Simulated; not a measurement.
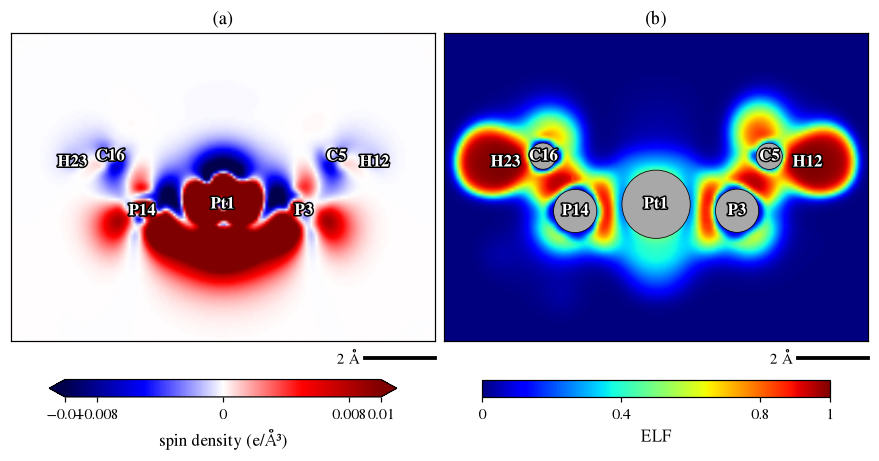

C4H14I2P2Pt (triplet). (a) spin density; (b) electron localisation function on the plane of atoms Pt1, P14 and C16. Grey discs cover the atomic cores in the ELF map.

Geometry: r2SCAN-D4/def2-SVP; core potentials replace the inner electrons of Pt and I.

These are results of UKS PBE0-D4/def2-TZVP, not measurements.

| atom | x (Å) | y (Å) | z (Å) |
| --- | --- | --- | --- |
| Pt | -0.0121 | 0.0001 | 0.1990 |
| I | 2.3311 | -0.2311 | -1.2864 |
| P | 0.2641 | 2.3044 | 0.4055 |
| C | 1.7339 | 2.8278 | 1.3627 |
| C | 0.3726 | 3.2328 | -1.1633 |
| H | -0.7947 | 2.9724 | 1.0799 |
| H | 1.6747 | 2.4224 | 2.3833 |
| H | 1.8168 | 3.9246 | 1.4041 |
| H | 2.6238 | 2.4045 | 0.8717 |
| H | 1.2329 | 2.8435 | -1.7295 |
| H | -0.5401 | 3.0445 | -1.7479 |
| H | 0.4923 | 4.3115 | -0.9825 |
| I | -2.1435 | 0.2275 | -1.5779 |
| P | -0.3148 | -2.3036 | 0.3721 |
| C | -1.8960 | -2.8250 | 1.1330 |
| C | -0.2200 | -3.2352 | -1.1955 |
| H | 0.6479 | -2.9702 | 1.1791 |
| H | -1.9692 | -2.4170 | 2.1515 |
| H | -1.9834 | -3.9218 | 1.1665 |
| H | -2.7151 | -2.4035 | 0.5299 |
| H | -1.0007 | -2.8483 | -1.8683 |
| H | 0.7601 | -3.0466 | -1.6581 |
| H | -0.3606 | -4.3137 | -1.0289 |

**Interpret the plot.**

The section cuts through Pt, P, C and H sites.
C–P (1.83 Å): the ELF peaks at about 0.95 between the atoms; a shared electron pair.
P–Pt (2.33 Å): the ELF peaks at about 0.90 between the atoms.
C–H (1.10 Å): the ELF climbs to about 1 towards the hydrogen, as it does in any bond to H: an ordinary covalent bond to hydrogen.
The unpaired spin (2 electrons) lies mostly on Pt1 (about 1.0), I2 (about 0.4) and I13 (about 0.4), in electrons by Hirshfeld's partition.

Timing: the PBE0-D4/def2-TZVP single point behind this (23 atoms in its input) took 33 s of wall time on 6 threads of Intel Xeon at 2.7 GHz. Launch command: `dft run in.yaml --threads 6 --pin off --events-out ev --progress --plain --max-ram 7833MiB`. The host was shared with other jobs. The program was a development build.
